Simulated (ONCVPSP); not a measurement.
**Silicon: generating and testing an ONCV potential**

Task: generate the file, and judge it by its errors in other configurations, its logarithmic derivatives, its ghosts and its cutoff.

Program: ONCVPSP 4.0.1.1 (patched build). Reference atom: PBE, scalar-relativistic, spherical and spin-unpolarised. All values are calculated.

## (1) The design

The settings as typed:

| Property | Result |
| --- | --- |
| element | silicon (Si, Z = 14) |
| type | optimised norm-conserving Vanderbilt (ONCV) |
| frozen core | [He] |
| valence charge | 12 |
| reference configuration | 2s2 2p6 3s2 3p2 |
| partial waves | 2s+3s: rc 0.90 bohr, ncon 4, nbas 9, qcut 12.8 1/bohr, 2 projectors; 2p+3p: rc 1.15 bohr, ncon 4, nbas 8, qcut 15.1 1/bohr, 2 projectors |
| local potential | polynomial inside 0.80 bohr (lpopt 1, dvloc0 1 Ha) |
| core correction | Teter function, fcfact 4.25, rcfact 1.7 |

An earlier all-electron run gives the scale for the radii.

All-electron outer shells of the reference configuration (PBE, scalar-relativistic, ld1.x):

```json
{"shell": "1s", "level (eV)": "-1785.94", "outermost node (bohr)": "–", "outermost maximum (bohr)": "0.07"}
{"shell": "2s", "level (eV)": "-139.50", "outermost node (bohr)": "0.15", "outermost maximum (bohr)": "0.45"}
{"shell": "2p", "level (eV)": "-95.56", "outermost node (bohr)": "–", "outermost maximum (bohr)": "0.39"}
{"shell": "3s", "level (eV)": "-10.81", "outermost node (bohr)": "0.72", "outermost maximum (bohr)": "1.80"}
{"shell": "3p", "level (eV)": "-4.08", "outermost node (bohr)": "0.72", "outermost maximum (bohr)": "2.17"}
```

## (2) The generation run

Si.dat

```
# ATOM AND REFERENCE CONFIGURATION
# atsym  z   nc   nv     iexc    psfile
  Si 14.00    1    4        4      upf
#
#   n    l    f
    1    0    2.00
    2    0    2.00
    2    1    6.00
    3    0    2.00
    3    1    2.00
#
# PSEUDOPOTENTIAL AND OPTIMIZATION
# lmax
    1
#
#   l,   rc,      ep,       ncon, nbas, qcut
    0    0.90    0.00    4    9   12.80
    1    1.15    0.00    4    8   15.10
#
# LOCAL POTENTIAL
# lloc, lpopt,  rc(5),   dvloc0
    4    1    0.80    1.00
#
# VANDERBILT-KLEINMAN-BYLANDER PROJECTORs
# l, nproj, debl
    0    2    1.70
    1    2    2.20
#
# MODEL CORE CHARGE
# icmod, fcfact, rcfact
    3    4.25    1.70
#
# LOG DERIVATIVE ANALYSIS
# epsh1, epsh2, depsh
   -7.00    5.00    0.04
#
# OUTPUT GRID
# rlmax, drl
    6.00    0.01
#
# TEST CONFIGURATIONS
# ncnf
    4
# nvcnf
#   n    l    f
    4
    2    0    2.00
    2    1    6.00
    3    0    2.00
    3    1    1.00
#
    4
    2    0    2.00
    2    1    6.00
    3    0    2.00
    3    1    0.00
#
    4
    2    0    2.00
    2    1    6.00
    3    0    1.00
    3    1    0.00
#
    4
    2    0    2.00
    2    1    6.00
    3    0    0.00
    3    1    0.00
#
```

Launch:

```sh
oncvpsp.x < Si.dat > Si.out
```

What the program wrote to Si.out (without the consistency checks and plot data):

```text
ONCVPSP  (Optimized Norm-Conservinng Vanderbilt PSeudopotential)
scalar-relativistic version 4.0.1.1, modified

#   n    l    f        energy (Ha)
    1    0    2.00    -6.5631993E+01
    2    0    2.00    -5.1265474E+00
    2    1    6.00    -3.5117357E+00
    3    0    2.00    -3.9736459E-01
    3    1    2.00    -1.4998149E-01

Reference configufation results
  iterations    26
  all-electron total energy (Ha)   -2.89836820D+02

Begin loop to  construct optimized pseudo wave functions
and semi-local pseudopoentials for all angular momenta

Calculating optimized projector #   1

 for l=   0

    Fraction of norm inside rc  0.904618
    Optimizing pswf for qcut=  12.78 a_B^-1,  ecut=  81.68 Ha
    Residual kinetic energy error=  2.82D-06 Ha

    Energy error per electron        Cutoff
         Ha          eV             Ha
         0.01000     0.27211       22.61
         0.00100     0.02721       41.96
         0.00010     0.00272       62.62
         0.00001     0.00027       74.71

Calculating optimized projector #   2

 for l=   0

    Fraction of norm inside rc  0.038926
    Optimizing pswf for qcut=  12.78 a_B^-1,  ecut=  81.68 Ha
    Residual kinetic energy error=  2.62D-06 Ha

    Energy error per electron        Cutoff
         Ha          eV             Ha
         0.01000     0.27211       17.14
         0.00100     0.02721       24.76
         0.00010     0.00272       56.30
         0.00001     0.00027       72.41

Calculating optimized projector #   1

 for l=   1

    Fraction of norm inside rc  0.967908
    Optimizing pswf for qcut=  15.11 a_B^-1,  ecut= 114.17 Ha
    Residual kinetic energy error=  1.41D-08 Ha

    Energy error per electron        Cutoff
         Ha          eV             Ha
         0.01000     0.27211       63.35
         0.00100     0.02721       76.49
         0.00010     0.00272       87.27
         0.00001     0.00027       95.99

Calculating optimized projector #   2

 for l=   1

    Fraction of norm inside rc  0.042078
    Optimizing pswf for qcut=  15.11 a_B^-1,  ecut= 114.17 Ha
    Residual kinetic energy error=  3.12D-08 Ha

    Energy error per electron        Cutoff
         Ha          eV             Ha
         0.01000     0.27211       49.81
         0.00100     0.02721       67.85
         0.00010     0.00272       82.46
         0.00001     0.00027       93.78

Construct Vanderbilt / Kleinmman-Bylander projectors

B matrix Hermiticity error, ll=   0
   1   2    5.0944E-04

  Orthonormal projector coefficients  4.1452E+00 -1.3137E+00

B matrix Hermiticity error, ll=   1
   1   2    2.3606E-04

  Orthonormal projector coefficients -1.4613E+01 -4.2287E+00

Model core correction analysis
  based on d2Exc/dn_idn_j

d2excae - all-electron derivatives

   -8.406219D-02   -7.550583D-02   -4.660926D-03   -2.231667D-03
   -7.550721D-02   -8.178019D-02   -4.943274D-03   -3.008819D-03
   -4.660509D-03   -4.942976D-03   -3.640456D-02   -2.812840D-02
   -2.231689D-03   -3.008900D-03   -2.812867D-02   -2.725833D-02

d2excps - pseudofunction derivatives with no core correction

   -8.693856D-02   -7.724562D-02   -5.398492D-03   -2.692330D-03
   -7.724661D-02   -7.937465D-02   -4.770476D-03   -2.845568D-03
   -5.398996D-03   -4.770169D-03   -3.644280D-02   -2.813358D-02
   -2.692465D-03   -2.845664D-03   -2.813385D-02   -2.724820D-02

rms 2nd derivative error    1.165684E-03

rmatch, rhocmatch    0.1979   93.5770

Teter function model core charge with specified parameters

d2excps - pseudofunction derivatives with core correction

   -7.455836D-02   -7.461607D-02   -4.336564D-03   -2.518247D-03
   -7.461531D-02   -7.876512D-02   -4.518804D-03   -2.773491D-03
   -4.336061D-03   -4.518486D-03   -3.635301D-02   -2.811849D-02
   -2.518260D-03   -2.773592D-03   -2.811876D-02   -2.724312D-02

rms 2nd derivative error    2.523012E-03

Pseudoatom total energy  -99.240239

Diagnostic tests using Vanderbilt-Kleinman-Bylander pseudopotentials
  1 or more projectors used as specified by nproj input data

   l    rcore       rmatch      e in        delta e   norm test  slope test

   0   0.9045223   0.9319856  -5.1265474   0.0000014   1.0002033   1.0002024
   0   0.9045223   0.9319856  -0.3973646   0.0000153   1.0000716   1.0000629

   1   1.1559432   1.1910402  -3.5117357  -0.0000018   1.0001752   1.0001704
   1   1.1559432   1.1910402  -0.1499815   0.0000078   1.0000481   1.0000411

 Testing for bound ghosts
   n   l    E NL Schr. Eq   E Basis Diag.   E Cutoff

   1   0       -5.126546       -5.126499    427.27
   2   0       -0.397349       -0.010392    427.27

   2   1       -3.511737       -3.511722    227.67
   3   1       -0.149974        0.054286    227.67

 Testing for highly-localized positive-energy ghosts
       l    <radius>/rc     E Basis Diag.   E Cutoff

Test configuration 0

   n   l     f        eae           eps        diff
   1   0  2.0000  -65.63199305
   2   0  2.0000   -5.12654738   -5.12654601    1.37D-06
   2   1  6.0000   -3.51173570   -3.51173750   -1.79D-06
   3   0  2.0000   -0.39736459   -0.39734927    1.53D-05
   3   1  2.0000   -0.14998149   -0.14997368    7.80D-06

    Total energies and differences
      AE_ref= -2.89836820D+02  AE_tst= -2.89836820D+02  dif=  0.00D+00
      PS_ref= -9.92402386D+01  PS_tst= -9.92402386D+01  dif= -3.84D-13
      PSP excitation error=  3.84D-13

Test configuration 1

   n   l     f        eae           eps        diff
   1   0  2.0000  -65.98789348
   2   0  2.0000   -5.47570426   -5.47541492    2.89D-04
   2   1  6.0000   -3.86146401   -3.86041943    1.04D-03
   3   0  2.0000   -0.69950321   -0.69947751    2.57D-05
   3   1  1.0000   -0.42834919   -0.42830083    4.84D-05

    Total energies and differences
      AE_ref= -2.89836820D+02  AE_tst= -2.89552380D+02  dif=  2.84D-01
      PS_ref= -9.92402386D+01  PS_tst= -9.89558075D+01  dif=  2.84D-01
      PSP excitation error=  9.22D-06

Test configuration 2

   n   l     f        eae           eps        diff
   1   0  2.0000  -66.43699071
   2   0  2.0000   -5.90942986   -5.90880412    6.26D-04
   2   1  6.0000   -4.29635628   -4.29328060    3.08D-03
   3   0  2.0000   -1.04868596   -1.04861698    6.90D-05

    Total energies and differences
      AE_ref= -2.89836820D+02  AE_tst= -2.88964655D+02  dif=  8.72D-01
      PS_ref= -9.92402386D+01  PS_tst= -9.83681634D+01  dif=  8.72D-01
      PSP excitation error=  9.04D-05

Test configuration 3

   n   l     f        eae           eps        diff
   1   0  2.0000  -67.01663042
   2   0  2.0000   -6.46352154   -6.46528235   -1.76D-03
   2   1  6.0000   -4.85157200   -4.84815802    3.41D-03
   3   0  1.0000   -1.45115744   -1.45131975   -1.62D-04

    Total energies and differences
      AE_ref= -2.89836820D+02  AE_tst= -2.87716225D+02  dif=  2.12D+00
      PS_ref= -9.92402386D+01  PS_tst= -9.71196657D+01  dif=  2.12D+00
      PSP excitation error=  2.23D-05

Test configuration 4

psatom: WARNING lschvkbb convergence error n,l,iter=   3   1   4
ea(ii),et,emin,emax -1.629603E-01 -1.792564E-01 -1.792564E-01 -1.792564E-01
run_config: WARNING for fully non-local PS atom, stg. 1
 WARNING no output for configuration 5
```

Wall time 4 s (1 thread of Neoverse-N1, shared host).

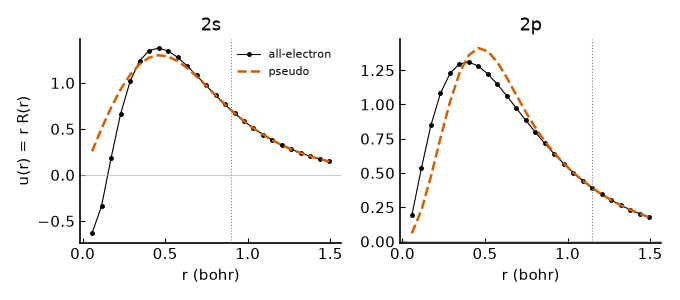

Bound waves of the atom and their pseudo partners (2s, 2p), with the matching radii dotted. The curves join 26 sampled radii.

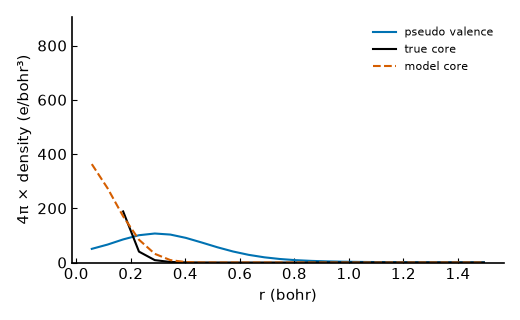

Valence density, true core and model core. The true core is left out near the nucleus, where the program caps it.

## (3) The configuration tests of the same run

1 test gave no usable energy difference (2s2 2p6 3s0 3p0).

The tests as a table, with energies relative to 2s2 2p6 3s2 3p2.

```csv
valence configuration,charge,ΔE all-electron (eV),error AE − PS (meV)
2s2 2p6 3s2 3p1,+1,7.740,+0.3
2s2 2p6 3s2 3p0,+2,23.733,+2.5
2s2 2p6 3s1 3p0,+3,57.704,+0.6
```

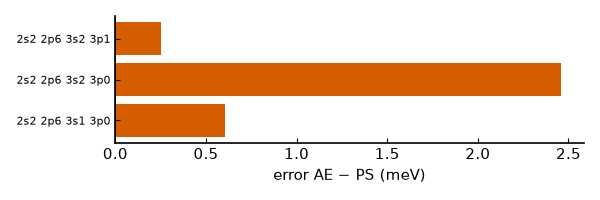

Error of the potential in each test configuration.

## (4) Does it scatter like the atom?

Taken from the files of the generation run. The phase is arctan(r·R′/R) of the radial function R, unwrapped, with energies in Ha. A pole is an energy at which the radial function vanishes at the test radius. The pseudo phase is shifted by a multiple of π to meet the all-electron one at the reference energy. Levels narrower than the energy grid can be missing from the poles. The last column is the largest difference on the grid between −0.5 and +0.5 Ha.

```tsv
channel	radius (bohr)	reference (Ha)	poles AE	poles PS	window around the reference with phases within 0.05 rad (Ha)	largest difference near zero (rad)
s	0.92	-0.40	-3.61	-3.61	the whole range	0.000
p	1.17	-0.15	-3.16	-3.16	the whole range	0.000
```

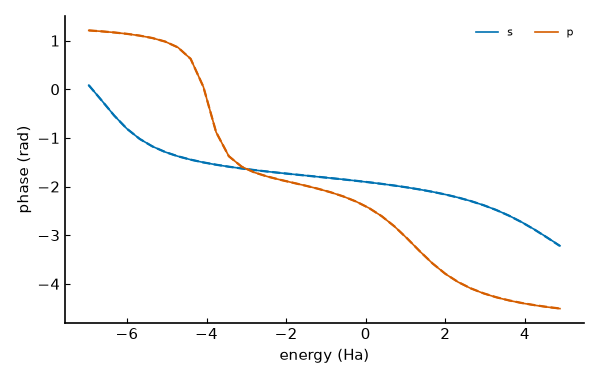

All-electron (solid) and pseudo (dashed) phases against energy.

## (5) Convergence and ghost test

From the same output: the cutoffs (Ha) at which the residual kinetic energy of the hardest occupied pseudo-wave falls to 1 and 0.1 mHa per electron are 76 Ha and 87 Ha.

The program's own ghost test: no bound ghost flagged; no localised positive-energy state flagged.

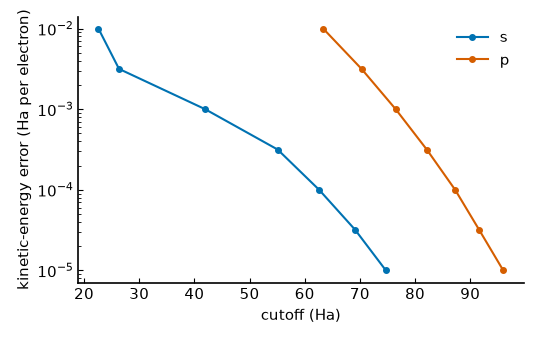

Convergence profile of the first projector's wave in each channel.

## (6) Results

| quantity | value |
| --- | --- |
| cutoffs for 1 and 0.1 mHa per electron, occupied waves | 76 Ha and 87 Ha |
| bound ghosts | none found |
| GHOST(+) flags | none at low energy |
| largest test error (AE − PS) | +2.5 meV, for 2s2 2p6 3s2 3p0 (1 test unsolved) |
| largest phase difference near zero energy, channels read | 0.000 rad |
| rms error of d²Exc/dn², without and with the model core | 1.17 and 2.52 mHa |

**Reading.** The worst unpolarised test, 2s2 2p6 3s2 3p0, is off by 2.5 meV on 23.7 eV; by total energies transferability rates as very good where solved. Of the tests 1 gave no usable energy difference, which is a warning in itself. It counts as very hard, with 76 Ha needed at the looser tolerance. The program's ghost test flags no bound state. Near zero energy the phases of the channels with partial waves agree within 0.001 rad. All of this concerns the isolated atom, not yet a solid.
